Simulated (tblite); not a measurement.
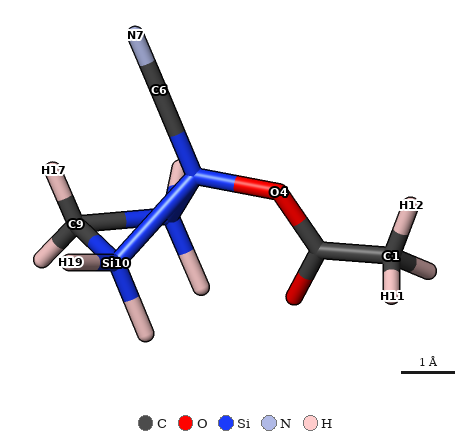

*The input geometry (stick view, seen at a tilt; atoms are numbered from 1 in the order of the input).*

# Geometry relaxation of C4H9NO2Si3 (part 1 of 4)

The run: geometry relaxation of C4H9NO2Si3, SMILES CC(=O)O[Si]1(C#N)[SiH2]C[SiH2]1. Method and program: GFN2-xTB geometry optimisation, gas phase (tblite 0.8.0).

It belongs to a series of runs on one base structure; here: H on Si replaced by OCOCH3.

**The input**
```
{"job": {"kind": "relax", "xc": "GFN2-xTB", "basis": "xTB"}, "charge": 0, "multiplicity": 1}
C      3.523600    -0.573900    -0.458200
C      2.050900    -0.321500    -0.457700
O      1.368800    -0.338400    -1.513000
O      1.444300    -0.075600     0.746700
Si    -0.232200     0.219400     0.967900
C     -0.738100     0.741400     2.620100
N     -1.069500     1.077900     3.683800
Si    -1.243700     1.280200    -0.711200
C     -2.800300     0.351000    -0.166600
Si    -1.671400    -1.144900    -0.010500
H      3.716800    -1.641900    -0.623900
H      4.018900    -0.284300     0.493100
H      3.970500     0.010700    -1.263300
H     -1.336100     2.717900    -0.641000
H     -0.796100     0.811700    -2.050100
H     -3.595300     0.272400    -0.907800
H     -3.139200     0.699200     0.856300
H     -1.269800    -1.562200    -1.380500
H     -2.211900    -2.229800     0.808600
```

The first line tells a small driver script what to run in tblite; the rest is the geometry in Å.

Hardware: 1 CPU thread, shared host.

Launched with:
```bash
OMP_NUM_THREADS=1 python <driver script> task.json out
```

**Log**
```
step      E/eV     max force
  0    -797.32614    3.527
  1    -797.56760    7.274
  2    -797.75012    4.443
  3    -797.90897    3.050
  4    -798.05001    1.063
  5    -798.17432    1.372
  6    -798.27632    1.499
  7    -798.34946    0.583
  8    -798.38896    0.591
  9    -798.45077    0.784
 10    -798.48698    0.654
 11    -798.52360    0.543
 12    -798.55001    0.358
 13    -798.56714    0.410
 14    -798.58037    0.261
 15    -798.59350    0.242
 16    -798.60942    0.394
 17    -798.62628    0.531
 18    -798.64124    0.425
 19    -798.65414    0.315
 20    -798.66624    0.274
 21    -798.67938    0.403
 22    -798.69560    0.433
 23    -798.71414    0.425
 24    -798.73188    0.413
 25    -798.74544    0.408
 26    -798.75376    0.248
 27    -798.75895    0.231
 28    -798.76307    0.425
 29    -798.76663    0.307
 30    -798.77098    0.249
 31    -798.77867    0.294
 32    -798.78395    0.295
 33    -798.79282    0.258
 34    -798.80034    0.227
 35    -798.80761    0.309
 36    -798.81510    0.356
 37    -798.82352    0.293
 38    -798.83044    0.265
 39    -798.83570    0.163
 40    -798.83991    0.198
 41    -798.84380    0.169
 42    -798.84703    0.157
 43    -798.84923    0.124
 44    -798.85077    0.122
 45    -798.85215    0.151
 46    -798.85346    0.102
 47    -798.85457    0.078
 48    -798.85556    0.066
 49    -798.85667    0.102
 50    -798.85798    0.120
 51    -798.85902    0.097
 52    -798.85977    0.200
 53    -798.86026    0.085
 54    -798.86079    0.096
 55    -798.86132    0.081
 56    -798.86200    0.052
 57    -798.86267    0.062
 58    -798.86326    0.070
 59    -798.86402    0.062
 60    -798.86487    0.062
 61    -798.86578    0.084
 62    -798.86655    0.078
 63    -798.86716    0.080
 64    -798.86773    0.072
 65    -798.86861    0.067
 66    -798.86964    0.084
 67    -798.87107    0.094
 68    -798.87270    0.104
 69    -798.87441    0.130
 70    -798.87615    0.136
 71    -798.87827    0.128
 72    -798.88133    0.168
 73    -798.88492    0.175
 74    -798.88758    0.117
 75    -798.88898    0.121
 76    -798.89002    0.168
 77    -798.89157    0.112
 78    -798.89448    0.113
 79    -798.89820    0.160
 80    -798.90277    0.149
 81    -798.90533    0.107
 82    -798.90732    0.152
 83    -798.90845    0.162
 84    -798.91010    0.167
 85    -798.91143    0.128
 86    -798.91262    0.102
 87    -798.91390    0.163
 88    -798.91535    0.276
 89    -798.91648    0.131
 90    -798.91768    0.084
 91    -798.91895    0.092
 92    -798.91958    0.095
 93    -798.92045    0.081
 94    -798.92130    0.080
 95    -798.92219    0.070
 96    -798.92244    0.113
 97    -798.92308    0.061
 98    -798.92347    0.058
 99    -798.92387    0.032
100    -798.92442    0.074
101    -798.92477    0.045
102    -798.92507    0.041
103    -798.92538    0.042
104    -798.92572    0.055
105    -798.92620    0.068
106    -798.92665    0.090
107    -798.92713    0.099
108    -798.92755    0.061
109    -798.92787    0.045
110    -798.92810    0.031
111    -798.92832    0.034
112    -798.92862    0.041
113    -798.92896    0.043
114    -798.92929    0.045
115    -798.92961    0.050
116    -798.92995    0.045
117    -798.93026    0.052
118    -798.93046    0.028
119    -798.93058    0.027
120    -798.93068    0.023
121    -798.93081    0.027
122    -798.93093    0.029
123    -798.93105    0.030
124    -798.93117    0.034
125    -798.93127    0.025
126    -798.93133    0.017
127    -798.93137    0.018
128    -798.93140    0.014
129    -798.93142    0.008
```

**Trajectory as extended XYZ (Å, eV, eV/Å), 42 of the 130 frames kept, from step=0 to step=129**
```
19
Properties=species:S:1:pos:R:3:forces:R:3 step=0 energy=-797.32614
C     3.5236   -0.5739   -0.4582    0.3890   0.1870   0.8290
C     2.0509   -0.3215   -0.4577   -2.7880   0.2580  -1.3580
O     1.3688   -0.3384   -1.5130    1.8440   0.0130   3.0060
O     1.4443   -0.0756    0.7467    0.6220  -0.2570  -1.1250
Si   -0.2322    0.2194    0.9679    3.0300  -0.2050  -0.1060
C    -0.7381    0.7414    2.6201   -0.1560   0.7960   2.8480
N    -1.0695    1.0779    3.6838    0.3510  -0.4880  -1.6160
Si   -1.2437    1.2802   -0.7112   -0.1120   2.1250  -1.6730
C    -2.8003    0.3510   -0.1666   -0.3680   0.2460   0.3620
Si   -1.6714   -1.1449   -0.0105   -1.2210  -3.0360  -0.2950
H     3.7168   -1.6419   -0.6239   -0.1200   0.3180  -0.0730
H     4.0189   -0.2843    0.4931   -0.5230  -0.1640  -0.4800
H     3.9705    0.0107   -1.2633   -0.0690  -0.2040  -0.0290
H    -1.3361    2.7179   -0.6410   -0.1260   0.5970  -0.1850
H    -0.7961    0.8117   -2.0501   -0.2820   0.4120   0.3650
H    -3.5953    0.2724   -0.9078   -0.1200   0.1910   0.5240
H    -3.1392    0.6992    0.8563   -0.0240  -0.3510  -1.3710
H    -1.2698   -1.5622   -1.3805   -0.1820  -0.1600   0.4970
H    -2.2119   -2.2298    0.8086   -0.1440  -0.2790  -0.1200
19
Properties=species:S:1:pos:R:3:forces:R:3 step=3 energy=-797.90897
C     3.5206   -0.5675   -0.4414    0.0320   0.0420  -0.0020
C     2.0360   -0.3168   -0.4304   -1.2210  -0.1420  -2.7910
O     1.3748   -0.3396   -1.4952    1.3910   0.0290   2.5350
O     1.4710   -0.0834    0.7224    0.5470  -0.0170   0.5970
Si   -0.1537    0.2116    0.9531   -0.3990  -0.0430  -0.4920
C    -0.7117    0.7453    2.6474    0.3770   0.2560   1.1180
N    -1.0797    1.0815    3.6920    0.2320  -0.3360  -1.0990
Si   -1.2491    1.3402   -0.7523   -0.0160   0.3020   0.1500
C    -2.7924    0.3506   -0.1677    0.5290  -0.2580  -0.4270
Si   -1.7057   -1.2245   -0.0147   -0.0180  -0.0060   0.2230
H     3.7112   -1.6283   -0.6256   -0.1120   0.1360  -0.0140
H     4.0027   -0.2868    0.4865   -0.1060   0.0530   0.2000
H     3.9665    0.0014   -1.2610   -0.1160  -0.1240   0.0600
H    -1.3431    2.7578   -0.6498   -0.1630   0.9350  -0.1770
H    -0.8065    0.8287   -2.0424   -0.1420   0.3150  -0.1260
H    -3.6031    0.2808   -0.8873   -0.1230   0.1250   0.2630
H    -3.1443    0.6888    0.8113   -0.1230  -0.0600  -0.3830
H    -1.2771   -1.5733   -1.3655   -0.1210  -0.3640   0.0680
H    -2.2263   -2.2573    0.8131   -0.4470  -0.8400   0.2970
19
Properties=species:S:1:pos:R:3:forces:R:3 step=6 energy=-798.27632
C     3.5170   -0.5609   -0.4360    0.1920  -0.0340  -0.0310
C     2.0401   -0.3212   -0.4561    0.5620   0.0880   1.3870
O     1.3831   -0.3418   -1.4471   -0.8050  -0.0400  -0.9630
O     1.5244   -0.0891    0.7486   -0.2080   0.0490   0.0320
Si   -0.1430    0.2044    0.9122    0.0290   0.0510   0.2300
C    -0.6321    0.7419    2.6720    0.6190  -0.2560  -0.6740
N    -1.0881    1.0759    3.6694   -0.0150  -0.0010   0.0120
Si   -1.2519    1.4065   -0.7539    0.0410   0.2900   0.1430
C    -2.7506    0.3314   -0.2039   -0.1780   0.0670  -0.0420
Si   -1.7230   -1.2716    0.0138    0.0410  -0.1500   0.2750
H     3.6987   -1.6132   -0.6267    0.0060  -0.1820   0.0250
H     3.9811   -0.2821    0.5017   -0.0830   0.0560   0.1150
H     3.9586   -0.0107   -1.2572    0.1320   0.1300  -0.1150
H    -1.3629    2.8573   -0.6734   -0.1380   0.1640  -0.1750
H    -0.8255    0.8704   -2.0511   -0.1220   0.4100  -0.0400
H    -3.6159    0.2944   -0.8582    0.0740  -0.0700  -0.2240
H    -3.1529    0.6769    0.7529    0.1650  -0.0290  -0.0200
H    -1.2936   -1.6161   -1.3501   -0.1540  -0.3650   0.1940
H    -2.2734   -2.3431    0.8356   -0.1600  -0.1790  -0.1310
19
Properties=species:S:1:pos:R:3:forces:R:3 step=9 energy=-798.45077
C     3.5315   -0.5592   -0.4334   -0.1800   0.0080   0.0600
C     2.0473   -0.3177   -0.4155   -0.3340  -0.0510  -0.5980
O     1.3565   -0.3460   -1.4175    0.3310   0.0200   0.7100
O     1.5395   -0.0858    0.7788   -0.1260   0.0520   0.0270
Si   -0.1319    0.2045    0.9006    0.0050  -0.0480  -0.2800
C    -0.5108    0.7225    2.6545   -0.0370   0.0340   0.1110
N    -1.0702    1.0545    3.6043    0.3100  -0.1120  -0.2510
Si   -1.2542    1.4848   -0.7390   -0.1260  -0.2010   0.0510
C    -2.7329    0.3232   -0.2367    0.0060   0.0310   0.1200
Si   -1.7351   -1.3180    0.0632   -0.0650   0.2330  -0.0780
H     3.6917   -1.6221   -0.6226    0.0650   0.0790   0.0840
H     3.9581   -0.2726    0.5252    0.1020  -0.0410  -0.1370
H     3.9693   -0.0050   -1.2644    0.0150  -0.0290   0.1720
H    -1.3982    2.9562   -0.7150   -0.0890  -0.2360  -0.0410
H    -0.8577    0.9670   -2.0601   -0.0440   0.4120   0.0520
H    -3.6136    0.2931   -0.8730    0.1930  -0.1290  -0.3210
H    -3.1384    0.6663    0.7134    0.0550   0.0550   0.2510
H    -1.3291   -1.7039   -1.3044   -0.1060  -0.2910   0.2810
H    -2.3316   -2.4324    0.8341    0.0260   0.2140  -0.2120
19
Properties=species:S:1:pos:R:3:forces:R:3 step=13 energy=-798.56714
C     3.5204   -0.5592   -0.4228    0.0500   0.0030   0.0630
C     2.0399   -0.3188   -0.3970    0.1550   0.0010   0.2290
O     1.3364   -0.3492   -1.3720   -0.2130  -0.0500  -0.3470
O     1.5294   -0.0754    0.7965    0.2360  -0.0260   0.0050
Si   -0.1290    0.1985    0.8529    0.0990   0.0170   0.0380
C    -0.4310    0.7033    2.6188   -0.0380  -0.0540  -0.2350
N    -1.0113    1.0310    3.5527    0.1040   0.0530   0.2620
Si   -1.2764    1.4998   -0.7163   -0.0220   0.0360  -0.0890
C    -2.7366    0.3276   -0.2327    0.0340  -0.0120   0.0190
Si   -1.7499   -1.3036    0.0841   -0.0160  -0.0470  -0.0770
H     3.6994   -1.6191   -0.6038   -0.0180   0.0250   0.0240
H     3.9653   -0.2723    0.5221    0.0590   0.0070   0.0950
H     3.9780   -0.0030   -1.2400   -0.0930  -0.0170   0.0300
H    -1.4400    2.9591   -0.7432   -0.1310  -0.0300   0.1420
H    -0.8830    1.1040   -2.0643    0.0340   0.1150  -0.1640
H    -3.5669    0.2679   -0.9364    0.0690   0.0310   0.1620
H    -3.1231    0.6691    0.7327   -0.2300  -0.0180  -0.1650
H    -1.3694   -1.8164   -1.2306    0.0140  -0.1600  -0.0890
H    -2.3617   -2.4341    0.7918   -0.0910   0.1280   0.0970
19
Properties=species:S:1:pos:R:3:forces:R:3 step=16 energy=-798.60942
C     3.5188   -0.5577   -0.4070    0.1250  -0.0290  -0.0630
C     2.0430   -0.3223   -0.3933   -0.0650  -0.0220  -0.1290
O     1.3219   -0.3579   -1.3674    0.2550  -0.0290   0.2990
O     1.5636   -0.0748    0.8043   -0.2540   0.0540   0.0010
Si   -0.1074    0.1951    0.8247   -0.0520   0.0310   0.1490
C    -0.4167    0.6970    2.5986   -0.1210   0.0110  -0.0500
N    -0.9599    1.0239    3.5575    0.2300  -0.0470  -0.0460
Si   -1.2884    1.5087   -0.7259    0.1690  -0.0280  -0.0230
C    -2.7265    0.3262   -0.2285   -0.0230   0.0200  -0.0570
Si   -1.7584   -1.3072    0.0750    0.2190  -0.0610   0.0050
H     3.7001   -1.6109   -0.5915    0.0260  -0.1790   0.0020
H     3.9773   -0.2724    0.5334   -0.0680   0.0210   0.0730
H     3.9655   -0.0065   -1.2231    0.0920   0.1280  -0.1750
H    -1.4812    2.9585   -0.7279   -0.1450   0.0910   0.1750
H    -0.8880    1.1810   -2.0926   -0.0080   0.0370  -0.1060
H    -3.5401    0.2628   -0.9374   -0.1660  -0.0140  -0.1250
H    -3.1586    0.6677    0.7135   -0.0770  -0.0030  -0.0060
H    -1.3838   -1.8895   -1.2140   -0.0080  -0.0540  -0.1040
H    -2.3909   -2.4125    0.7942   -0.1280   0.0730   0.1810
19
Properties=species:S:1:pos:R:3:forces:R:3 step=19 energy=-798.65414
C     3.5346   -0.5606   -0.3983   -0.0230  -0.0090  -0.0450
C     2.0537   -0.3287   -0.3813    0.0820  -0.0060   0.0740
O     1.3268   -0.3740   -1.3471    0.1600  -0.0530   0.0430
O     1.5705   -0.0669    0.8128   -0.0720   0.0200   0.0040
Si   -0.0967    0.1948    0.8065   -0.1940  -0.0340  -0.2460
C    -0.4146    0.6899    2.5640    0.0440   0.0420   0.1700
N    -0.8701    1.0121    3.5665    0.0600   0.0110   0.0800
Si   -1.2814    1.5166   -0.7393   -0.0590   0.0640  -0.0140
C    -2.7223    0.3259   -0.2342   -0.0360  -0.0770  -0.1890
Si   -1.7404   -1.3182    0.0653   -0.0800  -0.0360   0.0010
H     3.7060   -1.6229   -0.5765    0.0730   0.0710  -0.0070
H     3.9817   -0.2704    0.5527   -0.0720  -0.0270  -0.1520
H     3.9637    0.0045   -1.2241    0.0820  -0.0710   0.0530
H    -1.5495    2.9623   -0.6816   -0.0470  -0.0470   0.1610
H    -0.8947    1.2751   -2.1388   -0.0440   0.0010   0.1080
H    -3.5283    0.2539   -0.9564   -0.0460  -0.0420  -0.1510
H    -3.2071    0.6645    0.6888    0.1930  -0.0560  -0.0660
H    -1.4016   -1.9798   -1.2084   -0.0340   0.1010   0.0710
H    -2.4403   -2.3690    0.8221    0.0120   0.1480   0.1050
19
Properties=species:S:1:pos:R:3:forces:R:3 step=22 energy=-798.69560
C     3.5474   -0.5652   -0.3974   -0.0200   0.0210   0.1210
C     2.0720   -0.3347   -0.3567   -0.0500   0.0080   0.0700
O     1.3565   -0.3984   -1.3258   -0.2270  -0.0560  -0.3650
O     1.5567   -0.0550    0.8205    0.1530  -0.0200  -0.0120
Si   -0.1188    0.1924    0.7650    0.0980   0.0660   0.2360
C    -0.4063    0.6874    2.5485    0.0810  -0.0130  -0.0240
N    -0.7747    1.0029    3.5885    0.0610  -0.0200  -0.0520
Si   -1.2886    1.5302   -0.7521   -0.2860   0.0280  -0.0020
C    -2.7270    0.3138   -0.2727    0.0370  -0.0550  -0.1710
Si   -1.7391   -1.3292    0.0558   -0.2920   0.0740  -0.0470
H     3.7259   -1.6269   -0.5655    0.0460   0.0530  -0.0520
H     3.9781   -0.2713    0.5490    0.1990   0.0490   0.1340
H     3.9795    0.0045   -1.2196   -0.0060  -0.1070   0.0610
H    -1.6192    2.9549   -0.6092    0.0070  -0.0140   0.1150
H    -0.9082    1.3592   -2.1610   -0.0170  -0.0060   0.0800
H    -3.5272    0.2368   -1.0059    0.0210  -0.0190  -0.0180
H    -3.2119    0.6510    0.6562    0.1810  -0.0980  -0.2250
H    -1.4236   -2.0420   -1.1916   -0.0180   0.0680   0.0400
H    -2.4813   -2.3010    0.8668    0.0320   0.0410   0.1110
19
Properties=species:S:1:pos:R:3:forces:R:3 step=25 energy=-798.74544
C     3.5593   -0.5671   -0.3766    0.0510   0.0090   0.0970
C     2.0807   -0.3443   -0.3378   -0.1300  -0.0610  -0.3820
O     1.3736   -0.4368   -1.3206   -0.0300   0.0150   0.1340
O     1.5603   -0.0424    0.8268   -0.0770  -0.0130  -0.1840
Si   -0.1334    0.1964    0.7333    0.0850   0.0400   0.2140
C    -0.3666    0.6819    2.5315    0.0410   0.0280   0.1090
N    -0.6441    0.9869    3.6037    0.0520  -0.0570  -0.2110
Si   -1.3366    1.5594   -0.7671    0.0930  -0.0630   0.0630
C    -2.7250    0.2887   -0.3540   -0.0440   0.0380  -0.0730
Si   -1.7788   -1.3387    0.0426    0.1230   0.0430   0.0480
H     3.7571   -1.6216   -0.5570   -0.0290  -0.0480   0.0390
H     4.0000   -0.2656    0.5626    0.1480   0.0300   0.1600
H     3.9990   -0.0122   -1.2021   -0.0550   0.0460   0.0020
H    -1.7112    2.9545   -0.5033    0.0060  -0.0120   0.0490
H    -0.9331    1.4782   -2.1742   -0.0120   0.0220   0.0340
H    -3.5257    0.2109   -1.0788   -0.1050  -0.0190  -0.1120
H    -3.1906    0.6186    0.5784   -0.1100   0.0030  -0.0360
H    -1.4600   -2.1200   -1.1556   -0.0320   0.0020  -0.0030
H    -2.5347   -2.2174    0.9408    0.0260  -0.0050   0.0530
```

Run time: the GFN2-xTB geometry optimisation behind this (19 atoms in its input) needed 1.4 s of wall time on one thread of Arm Neoverse V2, with a peak memory of 0.18 GiB. The machine was shared, so the time is rough.
